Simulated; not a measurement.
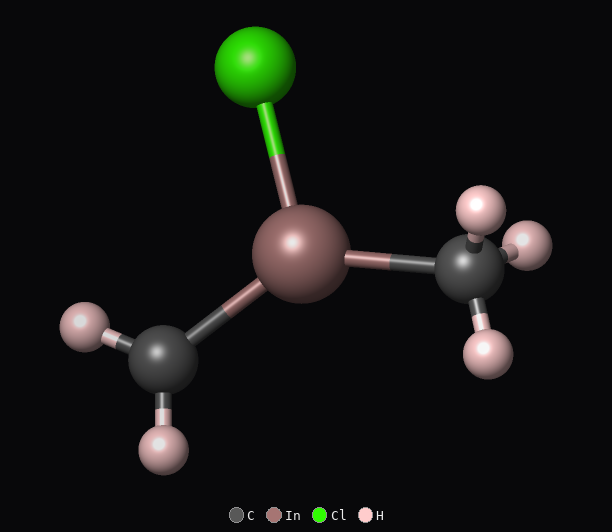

Ball-and-stick drawing of a structure.

The species is neutral and a spin doublet. The geometry was computed by an optimisation with PBE0-D4/def2-TZVP.

What does the picture show?

The molecule is C₂H₅ClIn. SMILES: `[CH2][In]([CH3])[Cl]`. It is an open-shell species. Coordination: 1 C trigonal planar; 1 In trigonal planar; 1 C tetrahedral.

Run time: the PBE0-D4/def2-TZVP relaxation behind this (9 atoms in its input) needed 4 min (wall time) on 4 threads of Arm Neoverse V1. The host was shared, and the program was a development build.
